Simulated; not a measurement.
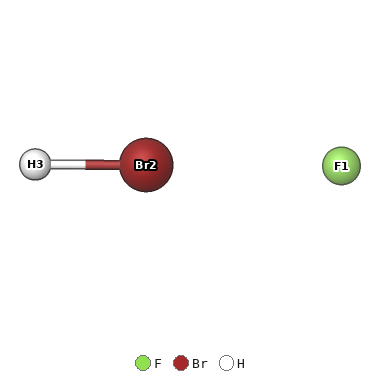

The system is F⁻ + BrH; the picture shows the reference structure. The first coordinate is: distance F1–Br2; the second: distance Br2–H3. Nothing is relaxed (the angle F1–Br2–H3 is fixed at 180 degrees). Grid: 17 × 17 points. Points are written as (first, second). All energies are given in eV relative to the lowest grid point. The reference is spin-restricted, so regions where a bond is pulled apart into radicals lie too high. All numbers below come from RHF/def2-TZVPD.

Its coordinates:

```csv
atom,x (Å),y (Å),z (Å)
F,-2.5260,0.0000,0.0000
Br,0.0000,0.0000,0.0000
H,1.4350,0.0000,0.0000
```

Range: distance F1–Br2 from 1.440 to 3.440 Å; distance Br2–H3 from 1.208 to 3.208 Å.

**What landscape does the calculation give?**

The lowest grid point is at (2.526 Å, 1.435 Å). It is the only kind of minimum in the scanned range. The highest grid point, (1.440 Å, 1.208 Å), lies 8.64 eV above the lowest.

```
distance Br2–H3 ↓, distance F1–Br2 →  1.440  1.574  1.770  1.999  2.252  2.526  2.816  3.121  3.440
                               3.047   6.17   4.19   3.41   3.68   4.29   4.89   5.36   5.70   5.92
                               2.735   6.06   4.01   3.11   3.24   3.72   4.22   4.63   4.92   5.12
                               2.437   5.97   3.82   2.75   2.69   3.01   3.40   3.73   3.97   4.14
                               2.155   5.90   3.62   2.33   2.04   2.17   2.42   2.66   2.86   3.00
                               1.891   5.92   3.47   1.91   1.33   1.25   1.37   1.53   1.68   1.79
                               1.649   6.11   3.46   1.60   0.74   0.45   0.44   0.53   0.63   0.72
                               1.435   6.71   3.87   1.72   0.59   0.12   0.00   0.03   0.11   0.18
                               1.262   7.97   4.98   2.60   1.28   0.67   0.48   0.47   0.52   0.58
```

The table holds every second grid line.

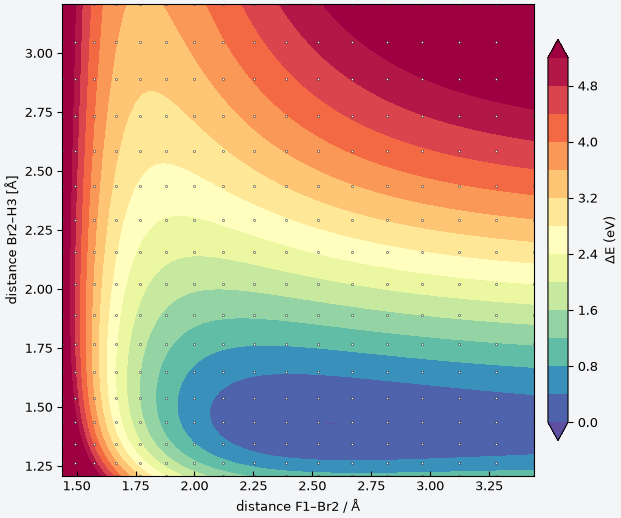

In the figure: filled contours, dots at the grid points, one colour for all values above the top of the scale. Between grid points the surface is interpolated.

Each point was launched as `dft run input.yaml --threads 1 --pin off --max-ram 2560MiB --backend cpu --events-out ev --progress --plain --runs-dir out`. Time for the 289 points that were run: 6 min on 1 thread of Arm Neoverse V1, with other jobs on the host.
